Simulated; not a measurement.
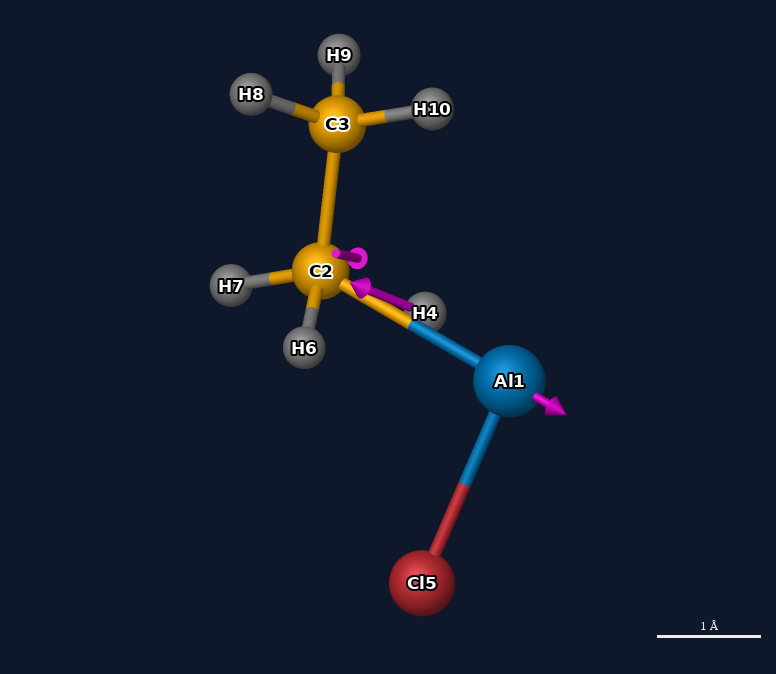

Arrows show the forces on the atoms, 0.2 Å of arrow for 1 eV/Å; forces under a tenth of the largest aren't drawn. Level of theory: PBE0-D4/def2-SVP.

Q: On which atom is the force largest, and how large is it?

A: On H4: 4.02 eV/Å.

List the force components in the frame of the picture (x right, y up, z towards the viewer), in eV/Å.

```csv
atom,Fx,Fy,Fz
Al1,1.52,−0.90,0.76
C2,1.44,−0.33,−3.14
C3,0.01,0.01,−0.01
H4,−2.99,1.22,2.40
Cl5,0.00,0.00,0.00
H6,0.01,0.00,−0.01
H7,0.00,0.00,0.00
H8,0.00,−0.01,0.00
H9,0.00,0.00,0.00
H10,0.00,0.00,0.00
```

Time and hardware: the PBE0-D4/def2-SVP run behind this (10 atoms in its input) needed 63 s of wall time on 4 threads of Arm Neoverse V1. The host was shared with other jobs. The program was a development build.
